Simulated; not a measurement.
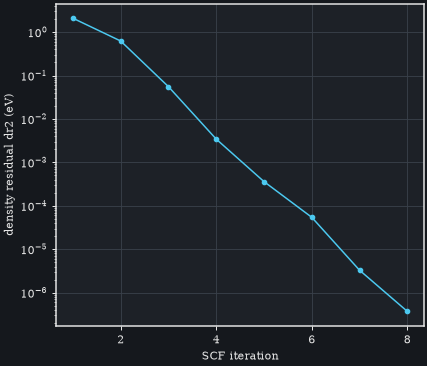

The plot shows the SCF iterations of a calculation: density residual dr2.

Sn₃Se₂S (6 atoms in the cell), run with an electronic-structure code.

```
crystal:
  lattice:
    - [-2.1416934468, 2.1416934468, 9.073862465]
    - [2.1416934468, -2.1416934468, 9.073862465]
    - [2.1416934468, 2.1416934468, -9.073862465]
  atoms:
    - { symbol: Sn, position: [0.837476, 0.837476, 0.0] }
    - { symbol: Sn, position: [0.5, 0.5, 0.0] }
    - { symbol: Sn, position: [0.162524, 0.162524, 0.0] }
    - { symbol: Se, position: [0.6668, 0.6668, 0.0] }
    - { symbol: Se, position: [0.3332, 0.3332, 0.0] }
    - { symbol: S, position: [0.0, 0.0, 0.0] }
basis:
  ecutwfc: 420
kpoints:
  mp_grid: { grid: [12, 12, 12] }
hamiltonian:
  xc: pbe
  pseudopotentials: { kind: paw_fr }
scf:
  occupations: { method: gaussian, width: 0.01 }
output:
  forces: true
  eigenvalues: true
  stress: true
relax:
  adjacent_minimum: "off"
  f_tol: 0.01
  max_steps: 30
  cell: { stress_tol: 0.1, fix: [volume] }
magnetization:
  noncollinear: true
  spin_orbit: true
```

Launched with:
```bash
dft run input.yaml --threads 4 --pin off --max-ram 8192MiB --backend cpu --events-out ev --progress --plain --runs-dir out
```

> Was self-consistency reached?

It did not finish: the time limit cut it off after 8 iterations. The residual is still falling at the last step (down to 4 × 10⁻⁷).

The run behind this (6 atoms in its input) was stopped at its time limit after 2.2 min of wall time on 4 threads of Arm Neoverse V2, with a peak memory of 3.6 GiB. The host was shared, and the program was a development build.
